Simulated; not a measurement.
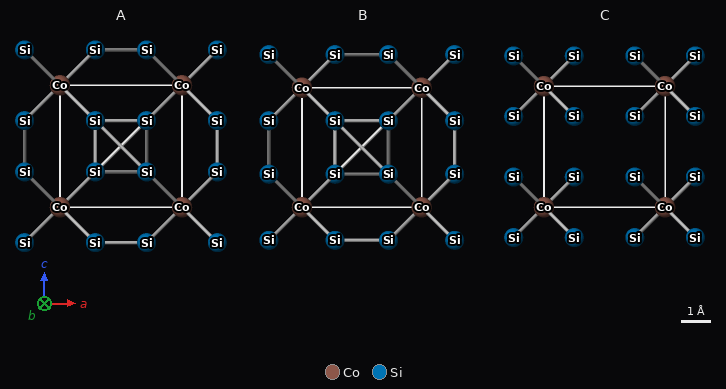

3 geometries from one relaxation of solid CoSi$_{4}$ (a generated structure, set up in P-43m) (coarse preliminary run), in shuffled order. The picture is a ball-and-stick view of the cell of the calculation, seen along the b axis.

All numbers below come from DFT PBE, scalar-relativistic, plane waves, PAW. Set-up: plane-wave cutoff 420 eV; k-point mesh 4 × 4 × 4; occupations gaussian; smearing width 0.1 eV; collinear spin; cell and atoms relaxed; force threshold 0.04 eV/Å; at most 70 steps.

Question: Put them in the order of the run, from the start to the converged end.

Answer: C, B, A. They are steps 0, 1, 6, at +830 meV per atom, +120 meV per atom relative to the last. The energy falls by 830 meV per atom in 5 accepted moves (6 points after the start). The largest force component goes from 4.5 to 0.0055 eV/Å. The pressure goes from 28.89 to 0.03 GPa. The SCF was repeated once at an unchanged geometry on a basis and grid sized afresh for the cell, which shifted the energy by 0.1 meV per atom at most. The largest moves relative to the cell, 0.30 Å, are those of Si atoms. Co stays in place. The drawn cell changes as follows: a = b = c 4.268 → 4.300 Å (+0.7 %); the volume changes by +2.2 %. Some distances before and after: Si–Si 3.018 → 3.524 Å, Si–Si 3.018 → 2.557 Å, Co–Si 1.848 → 2.158 Å. The space group stays P-43m (No. 215). The program noted that the starting moments weren't kept.

The PBE cell relaxation behind this (5 atoms in its input) took 57 s on one thread of Arm Neoverse N1, with a peak memory of 0.32 GiB. Launch command: `dft run input.yaml --threads 1 --pin off --max-ram 2560MiB --backend cpu --events-out ev --progress --plain --runs-dir out`. The host was shared, and the program was a development build.
